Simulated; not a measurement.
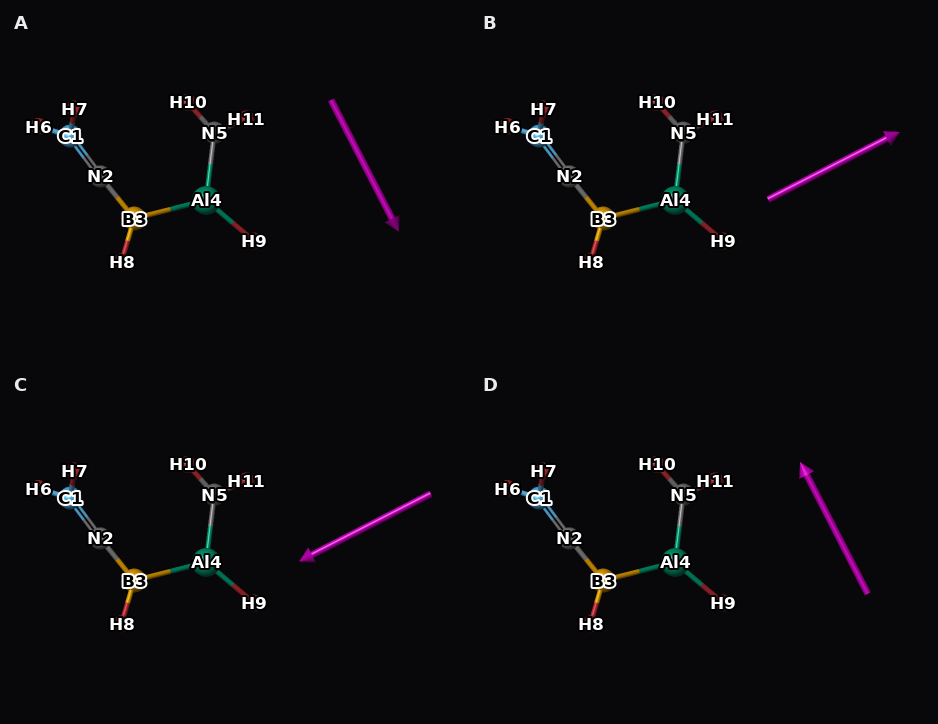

The same molecule four times, each with an arrow. The geometry was computed by an optimisation with PBE0-D4/def2-TZVP. Level of theory: RKS r2SCAN-D4/def2-TZVPP.

Which arrow points along the dipole moment, from the negative to the positive end?

Answer. D. The dipole moment is 2.56 D; it points from the side of H9 to the side of H6, H7 (the outermost atoms at the two ends).

Run time: the r2SCAN-D4/def2-TZVPP single point behind this (11 atoms in its input) needed 3.8 s of wall time on 4 threads (processor not recorded). The program was a development build.
